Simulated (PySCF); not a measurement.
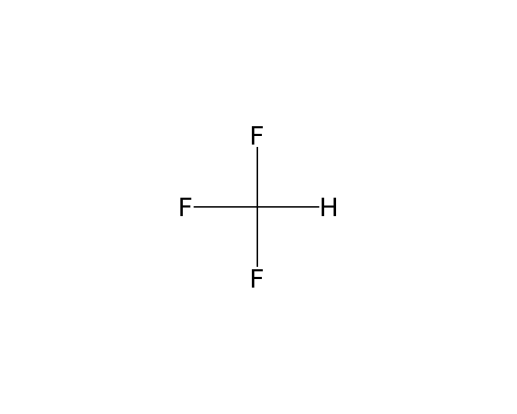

A structural formula.

**Write the SMILES.**

FC(F)F

**Give the formula, hydrogens included.**

CHF3.

**An optimisation with GFN2-xTB gave a structure of which point group?**

C3v.

More results for the same structure follow; atom numbers are the same in all pictures, views and colours differ. The computed structure is the end point of a GFN2-xTB optimisation. No frequency run is at hand to confirm it as a minimum.

### NMR shielding

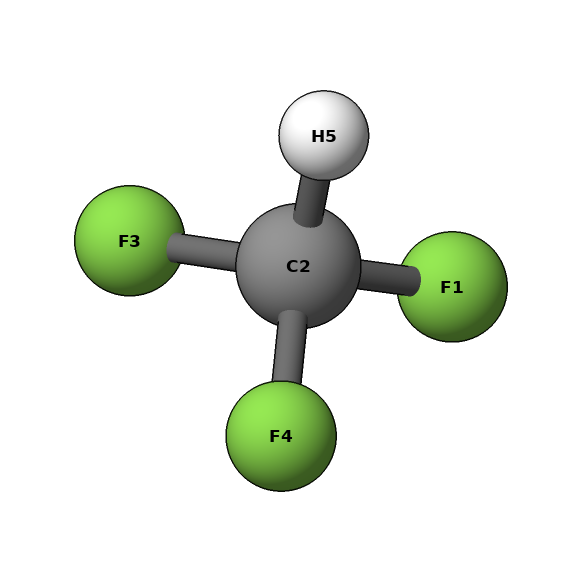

No frequency run is at hand to confirm it as a minimum. Level of theory: GIAO PBE0/pcSseg-1 NMR shielding, non-relativistic, gas phase (PySCF 2.14.0). Principal shieldings σ11 ≤ σ22 ≤ σ33, span Ω = σ33 − σ11, skew κ = 3(σiso − σ22)/Ω.

Give the shielding tensors of the F atoms.

```csv
atom,σ11,σ22,σ33,σiso,Ω,κ
"F1, F3, F4",178.8,266.2,344.6,263.2,165.9,−0.05
```

Shieldings and span in ppm.

### Spin–spin coupling

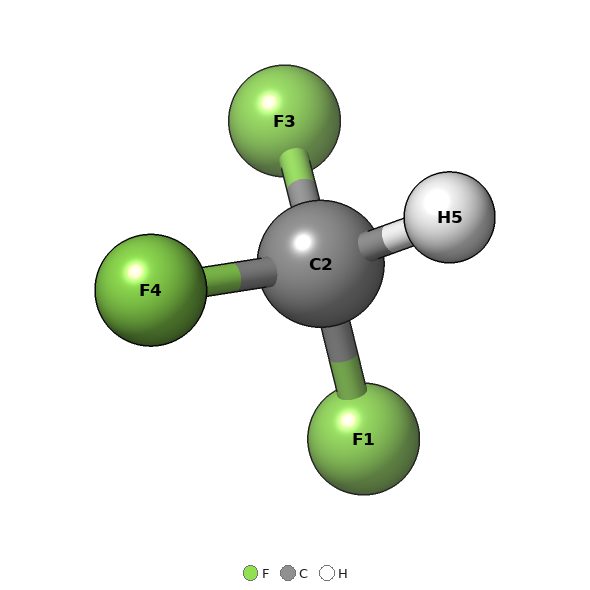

No frequency run is at hand to confirm it as a minimum. Level of theory: B3LYP/pcJ-1 indirect spin-spin coupling, non-relativistic, gas phase (PySCF 2.14.0). Isotopes: 13C, 19F, 1H.

Give the spin–spin coupling constants of these pairs, with the number of bonds between them: F1/C2, C2/F4, C2/H5, C2/F3, F1/F3, F1/H5, F1/F4, F3/H5, F3/F4, F4/H5.

```
  pair  bonds apart  J (Hz)
F1, C2            1  −349.3
C2, F4            1  −349.3
C2, H5            1   240.8
C2, F3            1  −349.3
F1, F3            2    65.5
F1, H5            2    88.0
F1, F4            2    65.5
F3, H5            2    88.0
F3, F4            2    65.1
F4, H5            2    88.0
```

Density functionals are unreliable for couplings to fluorine, so those rows may be far off.

### Electronic properties

No frequency run is at hand to confirm it as a minimum. Method: B3LYP/pcJ-1, gas phase (PySCF 2.14.0).

**Give the dipole moment at this level.**

1.61 D.

**What is the HOMO energy (Kohn–Sham orbital)?**

−11.03 eV.

**What is the HOMO–LUMO gap?**

12.42 eV.

Wall-clock times with 5 atoms in the input: PBE0/pcSseg-1 NMR shielding, 3.9 s; B3LYP/pcJ-1 indirect spin-spin coupling, 5.3 s. They ran on one thread (processor not recorded). The times give a sense of scale, and aren't a controlled comparison.
